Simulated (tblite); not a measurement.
## C6H10NSi: geometry relaxation (part 1 of 4)

- system: C6H10NSi, multiplicity 2
- method: GFN2-xTB geometry optimisation, gas phase (tblite 0.8.0)

It belongs to a series of runs on one base structure; here: H removed from sp3 C.

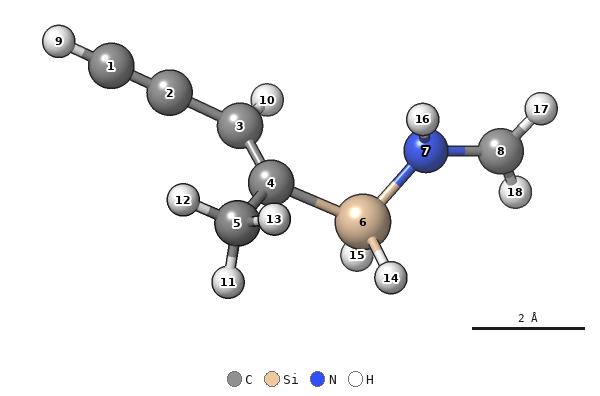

Figure 1. The structure as given in the input (ball-and-stick view, seen at a tilt; atoms are numbered from 1 in the order of the input).

### Results in brief

```tsv
quantity	value
outcome	converged
total energy	−610.7433 eV
hardware	1 CPU thread, shared host
wall time	1.7 s
peak memory	0.18 GiB
```

### Input
```
{"job": {"kind": "relax", "xc": "GFN2-xTB", "basis": "xTB"}, "charge": 0, "multiplicity": 2}
C     -3.864100     0.291600    -0.955100
C     -2.697600     0.085000    -0.911300
C     -1.284900    -0.176900    -0.852400
C     -0.593600    -0.289900     0.280500
C     -1.173700    -0.194500     1.684600
Si     1.241400    -0.635800     0.246000
N      1.988300     0.555300    -0.715200
C      3.361000     0.557500    -1.234000
H     -4.914600     0.480800    -0.998900
H     -0.804100    -0.264000    -1.817800
H     -1.019100    -1.124500     2.234200
H     -2.253900    -0.005900     1.677200
H     -0.711900     0.631100     2.242300
H      1.819100    -0.536700     1.608800
H      1.516500    -1.956100    -0.340100
H      1.645500     1.481500    -0.455800
H      3.806300     1.478200    -1.592400
H      3.930800    -0.370500    -1.325500
```

The first line tells a small driver script what to run in tblite; the rest is the geometry in Å.

Launched with:
```bash
OMP_NUM_THREADS=1 python <driver script> task.json out
```

### Log
```
step      E/eV     max force
  0    -610.28580    3.440
  1    -610.33385    6.007
  2    -610.50747    1.520
  3    -610.55821    0.601
  4    -610.58344    0.528
  5    -610.61580    0.352
  6    -610.62729    0.327
  7    -610.64412    0.286
  8    -610.65052    0.262
  9    -610.65809    0.264
 10    -610.66486    0.238
 11    -610.67103    0.180
 12    -610.67547    0.166
 13    -610.67920    0.176
 14    -610.68260    0.173
 15    -610.68530    0.116
 16    -610.68734    0.110
 17    -610.68902    0.089
 18    -610.69029    0.092
 19    -610.69121    0.072
 20    -610.69201    0.078
 21    -610.69299    0.096
 22    -610.69438    0.124
 23    -610.69599    0.127
 24    -610.69735    0.093
 25    -610.69835    0.080
 26    -610.69919    0.081
 27    -610.69993    0.073
 28    -610.70060    0.065
 29    -610.70116    0.066
 30    -610.70173    0.063
 31    -610.70242    0.084
 32    -610.70336    0.107
 33    -610.70450    0.102
 34    -610.70569    0.076
 35    -610.70665    0.082
 36    -610.70736    0.089
 37    -610.70800    0.078
 38    -610.70873    0.062
 39    -610.70959    0.063
 40    -610.71044    0.072
 41    -610.71110    0.080
 42    -610.71170    0.076
 43    -610.71233    0.070
 44    -610.71317    0.073
 45    -610.71393    0.080
 46    -610.71443    0.062
 47    -610.71495    0.049
 48    -610.71555    0.063
 49    -610.71611    0.075
 50    -610.71656    0.081
 51    -610.71701    0.080
 52    -610.71761    0.080
 53    -610.71861    0.084
 54    -610.71962    0.082
 55    -610.72051    0.070
 56    -610.72117    0.074
 57    -610.72193    0.067
 58    -610.72260    0.053
 59    -610.72315    0.054
 60    -610.72352    0.051
 61    -610.72406    0.054
 62    -610.72479    0.076
 63    -610.72557    0.083
 64    -610.72617    0.094
 65    -610.72665    0.068
 66    -610.72709    0.074
 67    -610.72753    0.061
 68    -610.72795    0.063
 69    -610.72844    0.060
 70    -610.72884    0.052
 71    -610.72942    0.057
 72    -610.72977    0.051
 73    -610.72999    0.029
 74    -610.73018    0.035
 75    -610.73043    0.048
 76    -610.73076    0.041
 77    -610.73097    0.036
 78    -610.73108    0.044
 79    -610.73124    0.035
 80    -610.73146    0.044
 81    -610.73178    0.047
 82    -610.73205    0.038
 83    -610.73227    0.027
 84    -610.73238    0.024
 85    -610.73246    0.020
 86    -610.73261    0.034
 87    -610.73284    0.045
 88    -610.73316    0.044
 89    -610.73343    0.035
 90    -610.73358    0.029
 91    -610.73367    0.030
 92    -610.73379    0.027
 93    -610.73399    0.042
 94    -610.73425    0.054
 95    -610.73448    0.048
 96    -610.73466    0.030
 97    -610.73483    0.027
 98    -610.73504    0.038
 99    -610.73531    0.054
100    -610.73561    0.064
101    -610.73592    0.043
102    -610.73624    0.050
103    -610.73652    0.045
104    -610.73671    0.032
105    -610.73682    0.028
106    -610.73690    0.059
107    -610.73699    0.072
108    -610.73715    0.036
109    -610.73750    0.074
110    -610.73766    0.052
111    -610.73779    0.030
112    -610.73791    0.040
113    -610.73814    0.063
114    -610.73845    0.073
115    -610.73897    0.064
116    -610.73951    0.049
117    -610.73997    0.045
118    -610.74038    0.053
119    -610.74079    0.048
120    -610.74107    0.036
121    -610.74120    0.057
122    -610.74141    0.033
123    -610.74163    0.029
124    -610.74191    0.030
125    -610.74211    0.031
126    -610.74243    0.029
127    -610.74266    0.028
128    -610.74286    0.023
129    -610.74301    0.020
130    -610.74309    0.014
131    -610.74314    0.018
132    -610.74317    0.017
133    -610.74321    0.017
134    -610.74326    0.013
135    -610.74329    0.010
136    -610.74331    0.009
```

### Trajectory as extended XYZ (Å, eV, eV/Å), 45 of the 137 frames kept, from step=0 to step=136
```
18
Properties=species:S:1:pos:R:3:forces:R:3 step=0 energy=-610.28580
C    -3.8641    0.2916   -0.9551   -2.4040   0.4330  -0.0920
C    -2.6976    0.0850   -0.9113    2.5950  -0.5210   0.1370
C    -1.2849   -0.1769   -0.8524   -1.2480   0.2830   0.0170
C    -0.5936   -0.2899    0.2805   -0.0320   0.0870   0.9610
C    -1.1737   -0.1945    1.6846   -0.4790   0.2420  -0.4810
Si    1.2414   -0.6358    0.2460    0.4290  -1.0680   0.6150
N     1.9883    0.5553   -0.7152    3.0170   0.9150  -1.3760
C     3.3610    0.5575   -1.2340   -2.0200  -0.0770   0.8090
H    -4.9146    0.4808   -0.9989    0.6620  -0.1120   0.0170
H    -0.8041   -0.2640   -1.8178    0.0370   0.0060   0.0430
H    -1.0191   -1.1245    2.2342    0.1920   0.1180  -0.1230
H    -2.2539   -0.0059    1.6772    0.1590  -0.0260  -0.1810
H    -0.7119    0.6311    2.2423    0.0430  -0.3180  -0.1920
H     1.8191   -0.5367    1.6088   -0.1850  -0.1850  -0.0440
H     1.5165   -1.9561   -0.3401    0.0240   0.0830   0.0270
H     1.6455    1.4815   -0.4558    0.4440  -0.0950  -0.5580
H     3.8063    1.4782   -1.5924   -0.4470  -0.3290   0.2360
H     3.9308   -0.3705   -1.3255   -0.7870   0.5660   0.1870
18
Properties=species:S:1:pos:R:3:forces:R:3 step=3 energy=-610.55821
C    -3.8696    0.2928   -0.9552   -0.4450   0.0830  -0.0090
C    -2.6896    0.0817   -0.9094    0.5110  -0.1280   0.1070
C    -1.2988   -0.1724   -0.8420   -0.2020   0.0770  -0.0170
C    -0.5939   -0.2852    0.2935    0.2120   0.0560   0.2350
C    -1.1848   -0.1904    1.6768   -0.0820   0.0260  -0.1420
Si    1.2585   -0.6510    0.2535    0.2260   0.0460  -0.0870
N     2.0373    0.5666   -0.7323    0.4060  -0.2130   0.0310
C     3.3356    0.5619   -1.2239   -0.4740   0.0410   0.2210
H    -4.9059    0.4794   -0.9990    0.1780  -0.0280  -0.0130
H    -0.8050   -0.2633   -1.8114   -0.0850   0.0330   0.2620
H    -1.0135   -1.1178    2.2284    0.0850   0.0850  -0.1100
H    -2.2546   -0.0055    1.6695   -0.1260   0.0260  -0.1730
H    -0.7109    0.6205    2.2358    0.0290  -0.1150  -0.0790
H     1.8141   -0.5442    1.6105   -0.0650  -0.1800   0.1110
H     1.5194   -1.9577   -0.3413    0.0900  -0.0800  -0.0510
H     1.6654    1.4777   -0.4789    0.3500   0.1100  -0.4760
H     3.7884    1.4638   -1.5822   -0.1740   0.1100   0.0550
H     3.8992   -0.3504   -1.3173   -0.4340   0.0520   0.1340
18
Properties=species:S:1:pos:R:3:forces:R:3 step=6 energy=-610.62729
C    -3.8677    0.2927   -0.9538    0.1990  -0.0370   0.0280
C    -2.6849    0.0767   -0.8981   -0.1410   0.0190   0.1430
C    -1.3013   -0.1672   -0.8255    0.1520  -0.0030   0.1020
C    -0.5775   -0.2764    0.3015    0.0010   0.0280  -0.0520
C    -1.1934   -0.1876    1.6661    0.0470   0.0200   0.0120
Si    1.2777   -0.6523    0.2511   -0.1640  -0.1650   0.1810
N     2.0511    0.5569   -0.7195   -0.1680   0.1690   0.0310
C     3.3204    0.5703   -1.2148    0.1310  -0.0550  -0.0190
H    -4.8970    0.4783   -1.0012   -0.0760   0.0120  -0.0330
H    -0.8120   -0.2597   -1.7869    0.0420   0.0200  -0.0460
H    -1.0051   -1.1089    2.2157   -0.0330  -0.0620  -0.0360
H    -2.2668   -0.0030    1.6480    0.0610  -0.0110  -0.1450
H    -0.7086    0.6088    2.2277   -0.0260   0.0830   0.0390
H     1.8066   -0.5666    1.6228   -0.0280  -0.1750   0.0660
H     1.5310   -1.9659   -0.3474    0.0840   0.0280  -0.0200
H     1.7047    1.4856   -0.5359   -0.1020   0.2230  -0.2170
H     3.7640    1.4706   -1.5729   -0.0390   0.2020  -0.0310
H     3.8500   -0.3461   -1.3019    0.0580  -0.2950  -0.0040
18
Properties=species:S:1:pos:R:3:forces:R:3 step=9 energy=-610.65809
C    -3.8612    0.2914   -0.9496   -0.0620   0.0090   0.0210
C    -2.6813    0.0740   -0.8706    0.0820   0.0190   0.0430
C    -1.2924   -0.1629   -0.8132   -0.0410   0.0100  -0.0780
C    -0.5661   -0.2693    0.3073    0.0260  -0.0270   0.0160
C    -1.1912   -0.1838    1.6635    0.0360   0.0010   0.0300
Si    1.2769   -0.6626    0.2655    0.1400   0.2010  -0.0990
N     2.0445    0.5699   -0.7078    0.0620   0.0220   0.0100
C     3.3217    0.5673   -1.2087   -0.0920  -0.0440   0.0600
H    -4.8939    0.4775   -1.0068    0.0680  -0.0210  -0.0070
H    -0.8105   -0.2545   -1.7789    0.0120   0.0220  -0.0370
H    -1.0064   -1.1115    2.2035   -0.0620  -0.0210   0.0220
H    -2.2641   -0.0029    1.6160    0.0530   0.0010  -0.0330
H    -0.7126    0.6138    2.2293   -0.0640   0.0500   0.0650
H     1.7987   -0.6060    1.6408   -0.0050  -0.1420   0.0440
H     1.5498   -1.9665   -0.3538    0.0480   0.0790   0.0010
H     1.7092    1.5171   -0.5982   -0.1960  -0.0510  -0.0570
H     3.7429    1.4891   -1.5690   -0.0040  -0.2440   0.0270
H     3.8271   -0.3736   -1.2941    0.0010   0.1370  -0.0270
18
Properties=species:S:1:pos:R:3:forces:R:3 step=12 energy=-610.67547
C    -3.8563    0.2901   -0.9435    0.0740  -0.0120   0.0200
C    -2.6760    0.0769   -0.8497    0.0160   0.0160  -0.0950
C    -1.2866   -0.1600   -0.8124    0.0470   0.0080   0.0560
C    -0.5576   -0.2685    0.3086    0.0940   0.0320  -0.0020
C    -1.1837   -0.1815    1.6665   -0.0270  -0.0050  -0.0840
Si    1.2887   -0.6474    0.2671   -0.0130  -0.0490   0.0630
N     2.0418    0.5863   -0.7007   -0.0550  -0.0490   0.0090
C     3.3151    0.5594   -1.1988   -0.0530   0.0650   0.0310
H    -4.8866    0.4747   -1.0110   -0.0080  -0.0070   0.0180
H    -0.8071   -0.2482   -1.7831   -0.0610   0.0260   0.0620
H    -1.0171   -1.1168    2.2008    0.0010   0.0580   0.0390
H    -2.2533   -0.0030    1.5933   -0.0580   0.0200   0.0300
H    -0.7249    0.6247    2.2406   -0.0260  -0.0790   0.0050
H     1.7936   -0.6494    1.6553    0.0000  -0.0600  -0.0530
H     1.5678   -1.9522   -0.3570    0.0350   0.1220  -0.0060
H     1.6779    1.5288   -0.6400   -0.0630  -0.1150  -0.0410
H     3.7347    1.4702   -1.5663    0.1400  -0.0010  -0.0890
H     3.8208   -0.3776   -1.2946   -0.0430   0.0280   0.0380
18
Properties=species:S:1:pos:R:3:forces:R:3 step=15 energy=-610.68530
C    -3.8483    0.2887   -0.9373   -0.0050   0.0060   0.0020
C    -2.6671    0.0803   -0.8483    0.0180   0.0050  -0.0160
C    -1.2783   -0.1561   -0.8052    0.0060   0.0330  -0.0190
C    -0.5436   -0.2629    0.3110   -0.0990   0.0280   0.0530
C    -1.1841   -0.1806    1.6604   -0.0570   0.0080   0.0730
Si    1.2959   -0.6434    0.2758   -0.0500  -0.0520   0.0440
N     2.0349    0.5889   -0.6963   -0.0130  -0.0100  -0.0620
C     3.3067    0.5634   -1.1893    0.1010   0.0330  -0.0330
H    -4.8797    0.4713   -1.0109    0.0360  -0.0140   0.0210
H    -0.8116   -0.2409   -1.7784    0.0510   0.0070  -0.0360
H    -1.0235   -1.1118    2.2032    0.0000   0.0080  -0.0010
H    -2.2541   -0.0004    1.5819   -0.0240   0.0010  -0.0010
H    -0.7357    0.6205    2.2477    0.0130  -0.0120  -0.0040
H     1.7914   -0.6851    1.6596    0.0500  -0.0050   0.0480
H     1.5851   -1.9298   -0.3618    0.0480  -0.0420  -0.0750
H     1.6496    1.5217   -0.6732   -0.0730  -0.0080  -0.0030
H     3.7460    1.4571   -1.5759    0.0270   0.0640  -0.0560
H     3.8077   -0.3748   -1.2880   -0.0280  -0.0500   0.0670
18
Properties=species:S:1:pos:R:3:forces:R:3 step=19 energy=-610.69121
C    -3.8421    0.2886   -0.9336    0.0100   0.0040  -0.0050
C    -2.6600    0.0843   -0.8525    0.0020   0.0160  -0.0090
C    -1.2718   -0.1484   -0.8054    0.0190   0.0070  -0.0020
C    -0.5474   -0.2575    0.3182    0.0420  -0.0260  -0.0150
C    -1.1932   -0.1786    1.6661    0.0080   0.0040  -0.0160
Si    1.2950   -0.6459    0.2823    0.0340   0.0010  -0.0410
N     2.0313    0.5869   -0.7045   -0.0100  -0.0090  -0.0030
C     3.3107    0.5705   -1.1862   -0.0450  -0.0170   0.0260
H    -4.8727    0.4672   -1.0065   -0.0230  -0.0030   0.0160
H    -0.8040   -0.2350   -1.7794    0.0590   0.0150   0.0290
H    -1.0286   -1.1097    2.2066   -0.0340  -0.0160   0.0040
H    -2.2621    0.0018    1.5792   -0.0220   0.0030   0.0390
H    -0.7401    0.6186    2.2534   -0.0180   0.0270   0.0170
H     1.7991   -0.7044    1.6678    0.0070   0.0190  -0.0420
H     1.6019   -1.9222   -0.3768    0.0000   0.0020  -0.0170
H     1.6215    1.5110   -0.6906    0.0160  -0.0240  -0.0240
H     3.7561    1.4568   -1.5908   -0.0690  -0.0220   0.0030
H     3.7977   -0.3777   -1.2723    0.0220   0.0180   0.0420
18
Properties=species:S:1:pos:R:3:forces:R:3 step=22 energy=-610.69438
C    -3.8380    0.2899   -0.9330    0.0290   0.0000  -0.0020
C    -2.6543    0.0900   -0.8562    0.0120   0.0180  -0.0230
C    -1.2648   -0.1417   -0.8060    0.0160  -0.0110   0.0360
C    -0.5453   -0.2590    0.3211   -0.0010   0.0130   0.0280
C    -1.1982   -0.1767    1.6691    0.0200  -0.0160  -0.0210
Si    1.3000   -0.6481    0.2779   -0.0710  -0.0820   0.0600
N     2.0271    0.5834   -0.7112   -0.0780  -0.0090   0.0160
C     3.3078    0.5712   -1.1804    0.0160  -0.0140   0.0010
H    -4.8711    0.4636   -1.0000    0.0240  -0.0090   0.0130
H    -0.7852   -0.2282   -1.7749    0.0040   0.0230   0.0290
H    -1.0385   -1.1114    2.2084   -0.0190   0.0460  -0.0070
H    -2.2702    0.0035    1.5848    0.0770   0.0010   0.0000
H    -0.7460    0.6226    2.2593   -0.0420  -0.0540  -0.0320
H     1.8063   -0.7109    1.6653   -0.0040   0.0200  -0.0890
H     1.6123   -1.9206   -0.3912   -0.0170   0.0270   0.0130
H     1.6085    1.5018   -0.7065   -0.0050   0.0450  -0.0270
H     3.7450    1.4533   -1.5990   -0.0310   0.0090  -0.0210
H     3.7957   -0.3764   -1.2524    0.0690  -0.0080   0.0240
18
Properties=species:S:1:pos:R:3:forces:R:3 step=25 energy=-610.69835
C    -3.8289    0.2919   -0.9322    0.0190   0.0000   0.0050
C    -2.6431    0.1003   -0.8639    0.0330   0.0050   0.0020
C    -1.2536   -0.1336   -0.8032   -0.0180   0.0050  -0.0020
C    -0.5427   -0.2597    0.3281   -0.0510   0.0140   0.0150
C    -1.2026   -0.1763    1.6709   -0.0110  -0.0180   0.0270
Si    1.2980   -0.6587    0.2762   -0.0550   0.0250  -0.0230
N     2.0133    0.5769   -0.7188    0.0020  -0.0040  -0.0040
C     3.3017    0.5698   -1.1708   -0.0200  -0.0020   0.0020
H    -4.8648    0.4573   -0.9894    0.0610  -0.0060  -0.0020
H    -0.7586   -0.2154   -1.7645   -0.0330   0.0180  -0.0020
H    -1.0542   -1.1098    2.2112    0.0350  -0.0180   0.0300
H    -2.2727    0.0066    1.5913    0.0070   0.0120  -0.0790
H    -0.7586    0.6224    2.2645    0.0330  -0.0200  -0.0010
H     1.8166   -0.7174    1.6516    0.0240   0.0040   0.0190
H     1.6240   -1.9158   -0.4096   -0.0350  -0.0340   0.0130
H     1.5895    1.4935   -0.7322   -0.0070  -0.0020  -0.0100
H     3.7249    1.4482   -1.6130   -0.0190  -0.0190  -0.0120
H     3.8030   -0.3739   -1.2211    0.0340   0.0410   0.0230
```

Hardware used: one thread of Arm Neoverse N1. The machine was shared with other jobs.
